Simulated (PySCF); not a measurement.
## Geometry relaxation of C2H9NSi

System: C2H9NSi.
Method: PBE0-D3(BJ)/def2-SVP geometry optimisation, gas phase (PySCF 2.14.0).

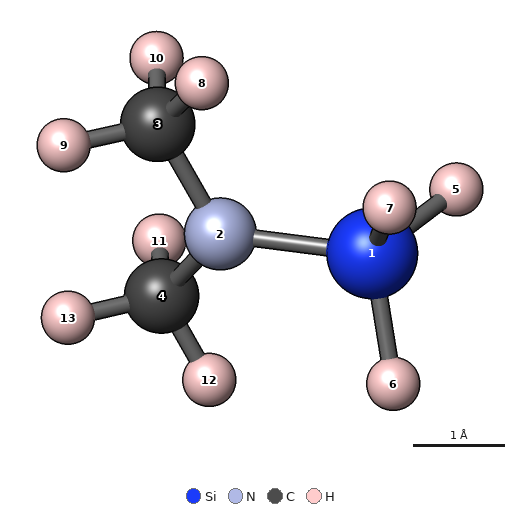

The starting structure (ball-and-stick view, seen at a tilt; atoms are numbered from 1 in the order of the input).

## Key numbers

| quantity | value |
| --- | --- |
| outcome | converged |
| total energy | −425.396759 hartree |
| dipole moment | 0.95 D |
| point group | Cs |
| hardware | 1 CPU thread, shared host |
| wall time | 35 s |
| peak memory | 0.55 GiB |

## The input
```
{"job": {"xc": "PBE0", "basis": "def2-SVP", "d3": "d3bj", "grid": 2, "kind": "geom"}, "charge": 0, "multiplicity": 1}
Si     1.492082    -0.685548    -0.174309
N     -0.059231    -0.046308     0.199956
C     -0.247990     1.351778     0.490342
C     -1.266213    -0.668323    -0.280540
H      1.983886    -0.425000    -1.539850
H      1.365501    -2.130847     0.010928
H      2.403624    -0.060695     0.783397
H      0.666655     1.768618     0.903911
H     -1.053443     1.474411     1.221306
H     -0.515876     1.924346    -0.407144
H     -1.611320    -0.220016    -1.221269
H     -1.093978    -1.728401    -0.447119
H     -2.063696    -0.554014     0.460390
```

The first line tells a small driver script what to run in PySCF; the rest is the geometry in Å.

Command:
```bash
OMP_NUM_THREADS=1 python <driver script> task.json out
```

## Log
```
step   0  E = -425.39399557  max force = 0.012537
step   1  E = -425.39669054  max force = 0.002522
step   2  E = -425.39675484  max force = 0.000766
step   3  E = -425.39675883  max force = 0.000057
optimisation converged
```

## Trajectory as extended XYZ (Å, eV, eV/Å), 4 frames, from step=0 to step=3
```
13
Properties=species:S:1:pos:R:3:forces:R:3 step=0 energy=-11575.56022
Si    1.4921   -0.6855   -0.1743   -0.3830   0.1296   0.1374
N    -0.0592   -0.0463    0.2000   -0.5583   0.2711   0.0313
C    -0.2480    1.3518    0.4903    0.1310  -0.5224  -0.1502
C    -1.2662   -0.6683   -0.2805    0.4974   0.2157   0.1375
H     1.9839   -0.4250   -1.5398    0.2531   0.0675  -0.5102
H     1.3655   -2.1309    0.0109    0.1392  -0.6447   0.0257
H     2.4036   -0.0607    0.7834    0.5483   0.1701   0.3297
H     0.6667    1.7686    0.9039    0.3338   0.3040   0.2250
H    -1.0534    1.4744    1.2213   -0.2316   0.1486   0.2605
H    -0.5159    1.9244   -0.4071   -0.1091   0.3156  -0.2500
H    -1.6113   -0.2200   -1.2213   -0.2272   0.0779  -0.3382
H    -1.0940   -1.7284   -0.4471   -0.0615  -0.4948  -0.0871
H    -2.0637   -0.5540    0.4604   -0.3320  -0.0382   0.1887
13
Properties=species:S:1:pos:R:3:forces:R:3 step=1 energy=-11575.63356
Si    1.5086   -0.6880   -0.1476    0.1297  -0.0271  -0.1144
N    -0.0594   -0.0220    0.1760    0.0630  -0.0407   0.0485
C    -0.2257    1.3727    0.4867   -0.0533   0.1211   0.0074
C    -1.2562   -0.6675   -0.2933   -0.1159  -0.0242  -0.0496
H     2.0389   -0.4337   -1.5373   -0.0224  -0.0090   0.0538
H     1.4491   -2.1732    0.0254   -0.0458   0.0392   0.0145
H     2.4935   -0.0878    0.8059   -0.0620   0.0058   0.0036
H     0.6992    1.7961    0.9105   -0.0286  -0.0312  -0.0133
H    -1.0286    1.5144    1.2366    0.0434  -0.0073  -0.0205
H    -0.4995    1.9863   -0.3989    0.0219  -0.0274   0.0388
H    -1.6334   -0.2427   -1.2488    0.0249  -0.0261   0.0387
H    -1.0872   -1.7446   -0.4534    0.0070   0.0414   0.0162
H    -2.0732   -0.5672    0.4480    0.0381  -0.0144  -0.0239
13
Properties=species:S:1:pos:R:3:forces:R:3 step=2 energy=-11575.63531
Si    1.5095   -0.6870   -0.1532    0.0394  -0.0088  -0.0285
N    -0.0579   -0.0208    0.1735   -0.0049   0.0028   0.0161
C    -0.2247    1.3747    0.4871   -0.0147   0.0256  -0.0027
C    -1.2555   -0.6690   -0.2943   -0.0289  -0.0016  -0.0148
H     2.0436   -0.4362   -1.5385   -0.0013  -0.0021   0.0077
H     1.4347   -2.1688    0.0265   -0.0123  -0.0004   0.0017
H     2.4817   -0.0840    0.8084   -0.0070   0.0066   0.0055
H     0.7017    1.7934    0.9092    0.0025  -0.0027   0.0019
H    -1.0231    1.5153    1.2400    0.0062  -0.0068   0.0003
H    -0.4984    1.9903   -0.3952    0.0050  -0.0064   0.0037
H    -1.6339   -0.2483   -1.2493    0.0065  -0.0038   0.0040
H    -1.0811   -1.7444   -0.4519    0.0019  -0.0018   0.0037
H    -2.0704   -0.5724    0.4477    0.0077  -0.0007   0.0012
13
Properties=species:S:1:pos:R:3:forces:R:3 step=3 energy=-11575.63542
Si    1.5104   -0.6869   -0.1551    0.0023  -0.0005   0.0019
N    -0.0575   -0.0200    0.1724   -0.0030   0.0006  -0.0019
C    -0.2247    1.3756    0.4872   -0.0005  -0.0008   0.0002
C    -1.2555   -0.6691   -0.2947   -0.0010   0.0006  -0.0003
H     2.0468   -0.4375   -1.5390    0.0015  -0.0001  -0.0005
H     1.4298   -2.1683    0.0259   -0.0010  -0.0012  -0.0017
H     2.4792   -0.0832    0.8095    0.0009   0.0013  -0.0003
H     0.7021    1.7933    0.9093    0.0010   0.0002   0.0006
H    -1.0221    1.5140    1.2413   -0.0006  -0.0001   0.0011
H    -0.4988    1.9915   -0.3943    0.0002   0.0002  -0.0002
H    -1.6339   -0.2500   -1.2501    0.0007  -0.0003  -0.0009
H    -1.0803   -1.7447   -0.4504    0.0001  -0.0013   0.0014
H    -2.0693   -0.5719    0.4482   -0.0006   0.0012   0.0007
```

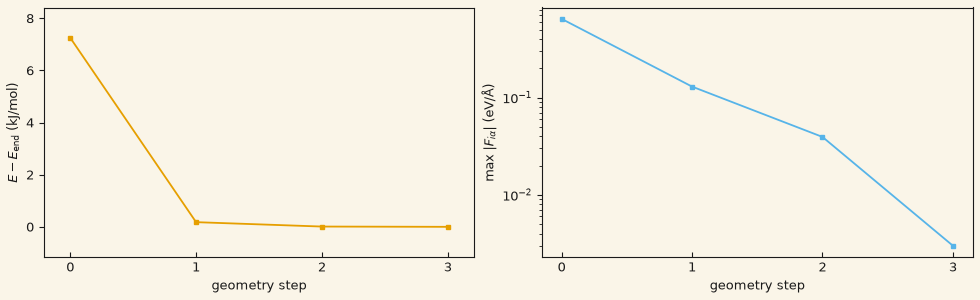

Progress of the relaxation, step by step (steps are counted from 0).

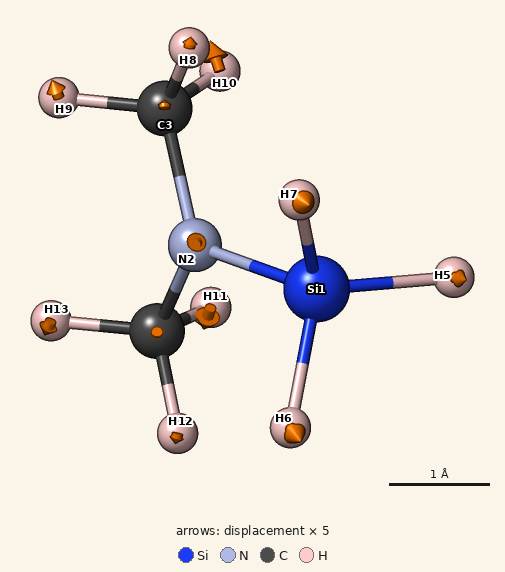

The starting structure with the displacements as orange arrows, magnified 5 times (ball-and-stick view, seen at a tilt). The two geometries are laid on each other by the best rigid fit. After 3 geometry steps the energy has fallen by 7.25 kJ/mol. Largest force component: 0.64 eV/Å at the start, 0.003 eV/Å at the end. The largest moves after the best rigid fit, 0.067 Å, are those of H10 and H11. Largest moves by element: H 0.067 Å, N 0.042 Å, C 0.019 Å, Si 0.013 Å. Among the contacts that change: Si1–H6 1.463 → 1.495 Å, Si1–H5 1.475 → 1.505 Å, Si1–N2 1.719 → 1.735 Å, C3–H8 1.087 → 1.101 Å. Among the angles that change: N2–Si1–H6 105.2° → 108.0°, H6–Si1–H7 113.2° → 110.9°, C3–N2–C4 112.1° → 114.3°. (Atoms are counted from 1 in the order of the input.)

Hardware: one thread of Arm Neoverse N1. The machine was shared with other jobs.
